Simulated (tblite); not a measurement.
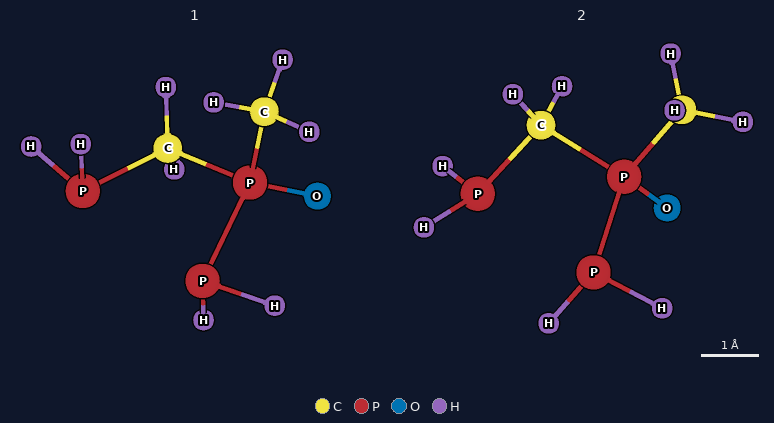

Two geometries of C2H9OP3, drawn at one scale. One is the start of a relaxation, the other its converged end. The picture is a ball-and-stick view, seen at a tilt.

Computed with GFN2-xTB geometry optimisation, gas phase (tblite 0.8.0). 

Q: Which geometry has the lower energy?

A: Structure 1 is the relaxed one. The atom that moves furthest after the best rigid fit is an H atom (2.02 Å). By element the largest moves are H 2.02 Å, P 0.97 Å, C 0.77 Å, O 0.71 Å. Some distances before and after: P–P 3.604 → 2.924 Å, H–P 1.464 → 1.395 Å, C–P 1.791 → 1.834 Å, H–P 1.438 → 1.396 Å. Among the angles between lasting bonds that change: H–P–H 112.9° → 92.4°, P–P–H 108.0° → 89.7°, H–P–H 110.6° → 92.3°. Groups turn about C–P by about 80°, C–P by about 35°. The energy falls by 50.8 kcal/mol in 194 geometry steps.
